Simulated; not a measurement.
# AlNH6Se: geometry relaxation

The run: geometry relaxation of AlNH6Se. Method and program: RKS B3LYP-D4/def2-SVP.

The input holds or restrains some coordinates. It belongs to a series of runs on one base structure; here: pulled along the bonds that form and break, towards end B.

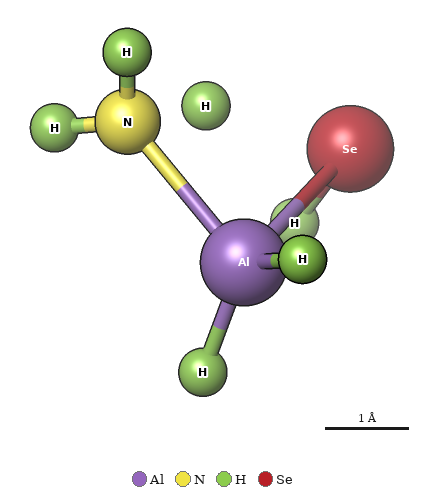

Fig. 1: The structure as given in the input (ball-and-stick view, seen at a tilt). Sticks mark near contacts.

Input
```yaml
crystal:
  periodic: [false, false, false]
  atoms:
    - { symbol: Al, position_ang: [-0.1822, 1.1103, -0.5243] }
    - { symbol: "N", position_ang: [1.1051, -0.7044, -0.2727] }
    - { symbol: H, position_ang: [-1.235, 0.9558, -1.6361] }
    - { symbol: H, position_ang: [0.5495, 2.4451, -0.3113] }
    - { symbol: H, position_ang: [0.2267, -0.8158, 0.7289] }
    - { symbol: Se, position_ang: [-1.2901, -0.0631, 1.7826] }
    - { symbol: H, position_ang: [2.0225, -0.6715, 0.1584] }
    - { symbol: H, position_ang: [1.032, -1.5448, -0.8346] }
    - { symbol: H, position_ang: [-2.2286, -0.7115, 0.9092] }
basis:
  gaussian: { orbitals: def2-SVP }
hamiltonian:
  xc: b3lyp
  dispersion: d4
relax:
  f_tol: 0.15
  max_steps: 25
  restrain:
    - { distance: [0, 5], at: 2.41, k: 30.0 }
    - { distance: [4, 1], at: 1.02, k: 30.0 }
    - { distance: [0, 1], at: 3.22, k: 30.0 }
    - { distance: [4, 5], at: 2.81, k: 30.0 }
```

Run on 2 threads of Intel Xeon (Sapphire Rapids), 16 GiB of memory available, shared host.

Launch command:
```bash
dft run input.yaml --threads 2 --pin off --max-ram 3072MiB --backend cpu --events-out ev --progress --plain --runs-dir out
```

What the program printed
```
The last accepted step is kept in [file] (removed where the run ends without a failure and the disk answers)
Engine: dft, x86_64-unknown-linux-gnu
Functional definition: B3LYP
  parameter a0 = 0.2
  parameter ax = 0.72
  parameter ac = 0.81
  exchange = (1 - a0 - ax)*slater_x + ax*b88_x + a0*exact_x
  correlation = (1 - ac)*vwn_rpa_c + ac*lyp_c
990 factors; integrals over basis functions are off by at most 3.0e-4 eV
mean field evaluation 1: about -73520.0313 eV, gradient 5.0e1 eV
mean field evaluation 2: about -73509.8728 eV, gradient 8.0e1 eV
mean field evaluation 4: about -73525.1364 eV, gradient 4.2e0 eV
mean field evaluation 8: about -73525.1892 eV, gradient 3.0e-2 eV
mean field -73525.18922591 eV, -2702.0008668889 hartree, gradient 1.0e-5 eV, S^2 0.000000; 0 other end points of the search recorded, 0 dependent functions left out
the calculation of the forces begins
reference -73525.18948450 eV, -2702.0008763920 hartree; 30, 30 occupied and 64, 64 virtual orbitals, 990 factors
relax step   1: F+E_penalty+E_count = -73525.45602184 eV  Δ(F+E_penalty+E_count) = +0.000e0 eV  max|allowed force component| = 3.002e0 eV/Å  E_restraint = 28.38154999 eV  max|allowed force component, restraints' pulls added| = 2.660e1 eV/Å  Δτ_max = 0.0000 Å  (25 SCF iters, accepted)
  distance Al 0 - Se 5 = 2.8153 Å
  distance H 4 - N 1 = 1.3369 Å
  distance Al 0 - N 1 = 2.2391 Å
  distance H 4 - Se 5 = 1.9944 Å
these checks for a lower state are left out or cut short: starts, cluster_reference, orbital_swaps, neighbouring_geometries, increment
990 factors; integrals over basis functions are off by at most 5.0e-4 eV
mean field evaluation 16: about -73524.8139 eV, gradient 1.2e1 eV
mean field -73525.45057086 eV, -2702.0104711386 hartree, gradient 1.8e-5 eV, S^2 0.000000; 0 other end points of the search recorded, 0 dependent functions left out
[... from here on the field's lines of each further geometry are left out, up to the last ...]
relax step   2: F+E_penalty+E_count = -73525.70980379 eV  Δ(F+E_penalty+E_count) = -2.538e-1 eV  max|allowed force component| = 4.560e0 eV/Å  E_restraint = 13.14096104 eV  max|allowed force component, restraints' pulls added| = 1.691e1 eV/Å  Δτ_max = 0.1915 Å  (29 SCF iters, accepted)
relax step   3: F+E_penalty+E_count = -73525.81569495 eV  Δ(F+E_penalty+E_count) = -1.059e-1 eV  max|allowed force component| = 2.489e0 eV/Å  E_restraint = 4.42441612 eV  max|allowed force component, restraints' pulls added| = 9.630e0 eV/Å  Δτ_max = 0.1949 Å  (27 SCF iters, accepted)
relax step   4: F+E_penalty+E_count = -73525.73098618 eV  Δ(F+E_penalty+E_count) = +8.471e-2 eV  max|allowed force component| = 1.631e0 eV/Å  E_restraint = 0.53114553 eV  max|allowed force component, restraints' pulls added| = 2.953e0 eV/Å  Δτ_max = 0.1908 Å  (28 SCF iters, accepted)
relax step   5: F+E_penalty+E_count = -73525.82848280 eV  Δ(F+E_penalty+E_count) = -9.750e-2 eV  max|allowed force component| = 1.392e0 eV/Å  E_restraint = 0.03753627 eV  max|allowed force component, restraints' pulls added| = 1.225e0 eV/Å  Δτ_max = 0.1944 Å  (28 SCF iters, accepted)
relax step   6: F+E_penalty+E_count = -73526.00783924 eV  Δ(F+E_penalty+E_count) = -1.794e-1 eV  max|allowed force component| = 7.116e-1 eV/Å  E_restraint = 0.01667389 eV  max|allowed force component, restraints' pulls added| = 3.606e-1 eV/Å  Δτ_max = 0.2000 Å  (28 SCF iters, accepted)
relax step   7: F+E_penalty+E_count = -73526.01179933 eV  Δ(F+E_penalty+E_count) = -3.960e-3 eV  max|allowed force component| = 7.605e-1 eV/Å  E_restraint = 0.00777644 eV  max|allowed force component, restraints' pulls added| = 1.507e-1 eV/Å  Δτ_max = 0.2000 Å  (27 SCF iters, accepted)
relax step   8: F+E_penalty+E_count = -73526.01083026 eV  Δ(F+E_penalty+E_count) = +9.691e-4 eV  max|allowed force component| = 5.336e-1 eV/Å  E_restraint = 0.00840288 eV  max|allowed force component, restraints' pulls added| = 2.913e-1 eV/Å  Δτ_max = 0.1093 Å  (27 SCF iters, rejected (line search))
the calculation of the forces begins
reference -73525.78332490 eV, -2702.0226996242 hartree; 30, 30 occupied and 64, 64 virtual orbitals, 990 factors
relax step   9: F+E_penalty+E_count = -73526.01891272 eV  Δ(F+E_penalty+E_count) = -7.113e-3 eV  max|allowed force component| = 6.944e-1 eV/Å  E_restraint = 0.00849067 eV  max|allowed force component, restraints' pulls added| = 7.051e-2 eV/Å  Δτ_max = 0.0546 Å  (24 SCF iters, accepted)
```

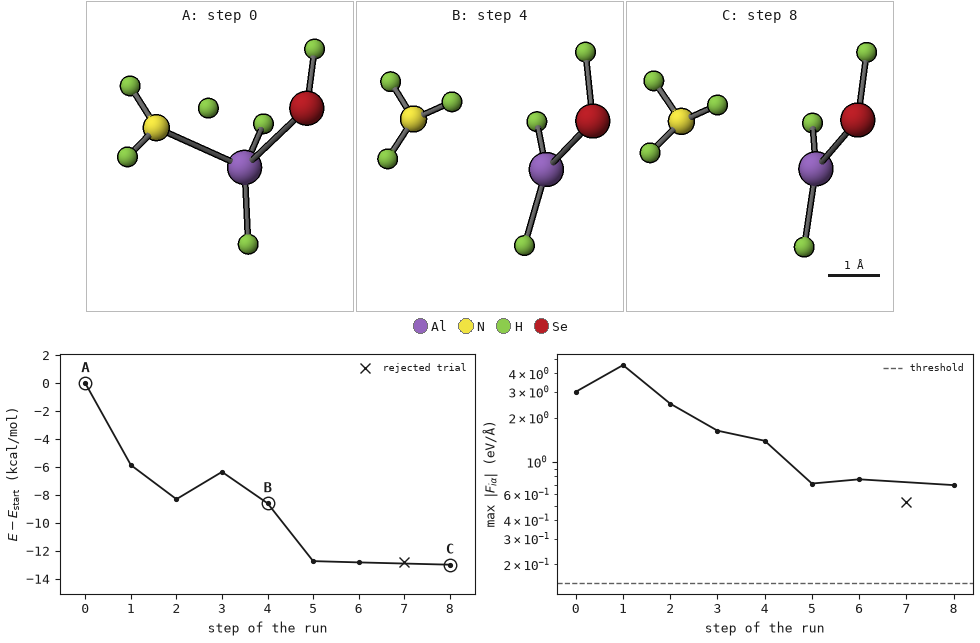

Fig. 2: Frames of the restrained relaxation (ball-and-stick view, seen at a tilt) above the curves, on which the letters mark them (the first geometry is step 0 here and step 1 in the log).

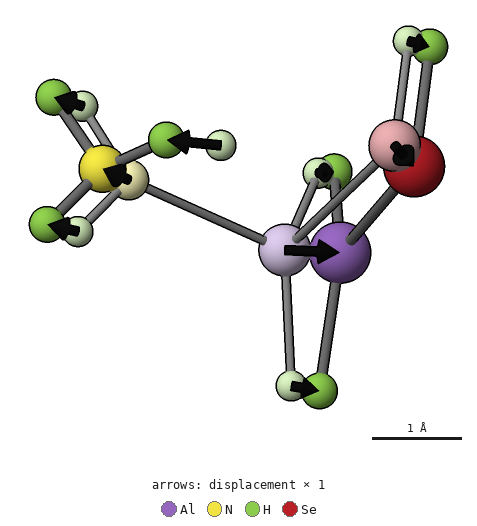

Fig. 3: Start (faint) and end (solid) with the displacements as black arrows, at true length (ball-and-stick view, seen at a tilt). The two geometries are laid on each other by the best rigid fit. Over 8 geometry steps the energy falls by 13.0 kcal/mol. The largest force component goes from 3 to 0.69 eV/Å. The line search rejected the trial step at point 7 (counted from 0) and went back. The largest moves after the best rigid fit, 0.64 Å, are those of Al1 and H5. By element the largest moves are Al 0.64 Å, H 0.63 Å, Se 0.45 Å, N 0.39 Å. Among the contacts that change: Al1–N2 2.239 → 3.200 Å, Al1–Se6 2.815 → 2.398 Å, N2–H5 1.337 → 1.023 Å, Se6–H9 1.437 → 1.478 Å. New bonds form: N2–H5 (1.34 → 1.02 Å). Bonds break: Al1–N2 (2.24 → 3.20 Å). Among the angles that change: H3–Al1–Se6 106.3° → 118.0°, Al1–Se6–H9 87.0° → 94.7°, H3–Al1–H4 120.9° → 126.7°. (Atoms are counted from 1 in the order of the input.)

```
  distance Al 0 - Se 5 = 2.3976 Å
  distance H 4 - N 1 = 1.0227 Å
  distance Al 0 - N 1 = 3.2004 Å
  distance H 4 - Se 5 = 2.8143 Å
990 factors; integrals over basis functions are off by at most 6.0e-4 eV
mean field -73525.78305588 eV, -2702.0226897380 hartree, gradient 4.8e-5 eV, S^2 0.000000; 1 other end points of the search recorded, 0 dependent functions left out
the calculation of the forces begins
reference -73525.78332490 eV, -2702.0226996242 hartree; 30, 30 occupied and 64, 64 virtual orbitals, 990 factors
Total energy: -73526.01918174 eV, -2702.0313672031 hartree
Atom 0 at    -0.704969     1.448915    -0.375248 Å, force     0.249483    -0.694447     0.411346 eV/Å
Atom 1 at     1.332182    -1.013839    -0.210605 Å, force    -0.270688     0.427993    -0.150051 eV/Å
Atom 2 at    -1.441115     1.091537    -1.724940 Å, force     0.009668     0.025159    -0.017888 eV/Å
Atom 3 at     0.325388     2.624083    -0.143445 Å, force    -0.022223    -0.017522    -0.021533 eV/Å
Atom 4 at     0.730037    -1.185573     0.597995 Å, force     0.087240    -0.087791     0.007537 eV/Å
Atom 5 at    -1.411469     0.326253     1.621963 Å, force    -0.030880     0.265811    -0.238431 eV/Å
Atom 6 at     2.294991    -0.937719     0.121502 Å, force    -0.059963     0.007264    -0.000799 eV/Å
Atom 7 at     1.282288    -1.828343    -0.824482 Å, force    -0.009376     0.028547     0.040864 eV/Å
Atom 8 at    -2.407432    -0.525214     0.937360 Å, force     0.046738     0.044986    -0.031046 eV/Å
Dipole moment:     0.267831    -0.404227    -0.131177 e Å
```

Trajectory as extended XYZ (Å, eV, eV/Å), 9 frames, from step=1 to step=9
```
9
Properties=species:S:1:pos:R:3:forces:R:3 step=1 energy=-73525.45602
Al   -0.1822    1.1103   -0.5243    0.2929  -1.7981   1.2552
N     1.1051   -0.7044   -0.2727   -3.0016   1.2568   1.9899
H    -1.2350    0.9558   -1.6361   -0.3128  -0.3034  -0.4765
H     0.5495    2.4451   -0.3113    0.4887   0.3782   0.2520
H     0.2267   -0.8158    0.7289    1.7486   0.0195  -1.7573
Se   -1.2901   -0.0631    1.7826    1.1346   0.9655  -0.4471
H     2.0225   -0.6715    0.1584    0.3267   0.1180   0.0426
H     1.0320   -1.5448   -0.8346   -0.0321  -0.1804  -0.3259
H    -2.2286   -0.7115    0.9092   -0.6451  -0.4561  -0.5331
9
Properties=species:S:1:pos:R:3:forces:R:3 step=2 energy=-73525.70980
Al   -0.3285    1.2085   -0.4510    0.0849  -1.7547   1.6463
N     1.1547   -0.8198   -0.2235   -4.5598   2.6335   2.4347
H    -1.2434    0.9537   -1.6441   -0.4285  -0.2710  -0.6631
H     0.5541    2.4533   -0.3078    0.4822   0.4529   0.2306
H     0.3727   -0.8783    0.6220    2.2220  -0.3168  -1.8890
Se   -1.3645    0.0480    1.7815    0.8514   1.0814  -0.8286
H     2.0487   -0.6808    0.1647    1.5858  -0.0965   0.4492
H     1.0407   -1.5703   -0.8467    0.1686  -1.4126  -1.0586
H    -2.2346   -0.7140    0.9051   -0.4066  -0.3162  -0.3214
9
Properties=species:S:1:pos:R:3:forces:R:3 step=3 energy=-73525.81569
Al   -0.4773    1.3047   -0.3698    0.0971  -1.4476   1.3226
N     1.1986   -0.9208   -0.1826   -2.2816   2.4894   0.3687
H    -1.2490    0.9505   -1.6532   -0.3506  -0.1683  -0.4744
H     0.5594    2.4584   -0.3047    0.2151   0.2868   0.2500
H     0.5011   -0.9509    0.5454   -0.1707  -0.4459   0.6249
Se   -1.4237    0.1595    1.7579    0.5120   0.8956  -0.9525
H     2.0815   -0.6849    0.1723    1.7250  -0.1202   0.2247
H     1.0468   -1.5998   -0.8679    0.3777  -1.4187  -1.2706
H    -2.2374   -0.7165    0.9028   -0.1242  -0.0711  -0.0934
9
Properties=species:S:1:pos:R:3:forces:R:3 step=4 energy=-73525.73099
Al   -0.6240    1.3970   -0.2900    0.4819  -1.0602   0.2673
N     1.2630   -1.0093   -0.1729   -1.3588   1.6308   0.0297
H    -1.2597    0.9486   -1.6600   -0.2126   0.0237  -0.0114
H     0.5549    2.4625   -0.2922   -0.2306   0.0562   0.3174
H     0.5740   -1.0419    0.5422   -0.5790  -0.3161   0.9226
Se   -1.4921    0.2884    1.7212    0.1210   0.3665  -0.6655
H     2.1429   -0.6939    0.1624    1.0500  -0.2714  -0.2211
H     1.0769   -1.6397   -0.9146    0.6232  -0.6897  -0.7348
H    -2.2360   -0.7117    0.9040    0.1048   0.2602   0.0957
9
Properties=species:S:1:pos:R:3:forces:R:3 step=5 energy=-73525.82848
Al   -0.6945    1.4456   -0.3274    0.5785  -0.9534   0.3784
N     1.2846   -1.0460   -0.1604   -1.3917   0.7831   0.5569
H    -1.3376    0.9789   -1.6803   -0.1613   0.0529  -0.1255
H     0.4665    2.5081   -0.2104   -0.1364   0.1525   0.0968
H     0.6294   -1.2018    0.6379    0.9065  -0.0297  -0.8536
Se   -1.4815    0.3827    1.6738   -0.1060   0.1042  -0.4070
H     2.2184   -0.7411    0.1377   -0.4238  -0.6523  -0.4666
H     1.1356   -1.6849   -0.9522    0.6507   0.2929   0.6722
H    -2.2209   -0.6414    0.8813    0.0834   0.2497   0.1484
9
Properties=species:S:1:pos:R:3:forces:R:3 step=6 energy=-73526.00784
Al   -0.6939    1.4486   -0.3512    0.3037  -0.6402   0.3704
N     1.3043   -1.0381   -0.2009   -0.7116   0.6909   0.0129
H    -1.4184    1.0636   -1.6994   -0.0024   0.0007  -0.0129
H     0.3351    2.6337   -0.1656   -0.0305  -0.0094   0.0091
H     0.6749   -1.1835    0.5987    0.3074  -0.1386  -0.2140
Se   -1.4330    0.3684    1.6564   -0.0250   0.1729  -0.3783
H     2.2545   -0.8922    0.1384   -0.0494  -0.2189  -0.1020
H     1.2414   -1.8222   -0.8524    0.1869   0.0658   0.2294
H    -2.2650   -0.5782    0.8761    0.0209   0.0768   0.0855
9
Properties=species:S:1:pos:R:3:forces:R:3 step=7 energy=-73526.01180
Al   -0.6959    1.4559   -0.3762    0.2006  -0.7605   0.4072
N     1.3186   -1.0266   -0.2218   -0.2208   0.4560  -0.1594
H    -1.4066    1.0773   -1.7333    0.0049   0.0639  -0.0255
H     0.3127    2.6463   -0.1179   -0.0169  -0.0453  -0.0394
H     0.7423   -1.1909    0.6066    0.0796  -0.0913   0.0021
Se   -1.4083    0.3190    1.6121   -0.0585   0.2771  -0.1911
H     2.2853   -0.9013    0.0820   -0.0459  -0.0085   0.0293
H     1.2900   -1.8635   -0.8062   -0.0401   0.0396   0.0317
H    -2.4381   -0.5162    0.9548    0.0972   0.0691  -0.0549
9
Properties=species:S:1:pos:R:3:forces:R:3 step=8 energy=-73526.01083 accepted=F
Al   -0.7207    1.4291   -0.3568    0.3494  -0.5225   0.4493
N     1.3539   -1.0032   -0.2215   -0.1141   0.2536  -0.1050
H    -1.4331    1.0717   -1.7193   -0.0166  -0.0144   0.0157
H     0.2920    2.6184   -0.1204   -0.0100  -0.0077  -0.0439
H     0.7619   -1.1029    0.6088    0.1402  -0.1346  -0.0159
Se   -1.4255    0.3226    1.6515   -0.1423   0.1517  -0.5335
H     2.3343   -0.9989    0.0848   -0.2913   0.0650  -0.0531
H     1.2279   -1.8416   -0.7976   -0.0203   0.1585   0.1176
H    -2.3907   -0.4951    0.8707    0.1051   0.0504   0.1689
9
Properties=species:S:1:pos:R:3:forces:R:3 step=9 energy=-73526.01891
Al   -0.7050    1.4489   -0.3752    0.2495  -0.6944   0.4113
N     1.3322   -1.0138   -0.2106   -0.2707   0.4280  -0.1501
H    -1.4411    1.0915   -1.7249    0.0097   0.0252  -0.0179
H     0.3254    2.6241   -0.1434   -0.0222  -0.0175  -0.0215
H     0.7300   -1.1856    0.5980    0.0872  -0.0878   0.0075
Se   -1.4115    0.3263    1.6220   -0.0309   0.2658  -0.2384
H     2.2950   -0.9377    0.1215   -0.0600   0.0073  -0.0008
H     1.2823   -1.8283   -0.8245   -0.0094   0.0285   0.0409
H    -2.4074   -0.5252    0.9374    0.0467   0.0450  -0.0310
```

Results in brief

- outcome: converged under the restraints of the input
- total energy: −73526.0192 eV
- mean-field energy: −73525.7833 eV
- largest force (length of the vector) at the end, held atoms and coordinates included: 0.845 eV/Å
- wall time: 15 s (CPU time 28 s)
- peak memory: 0.21 GiB
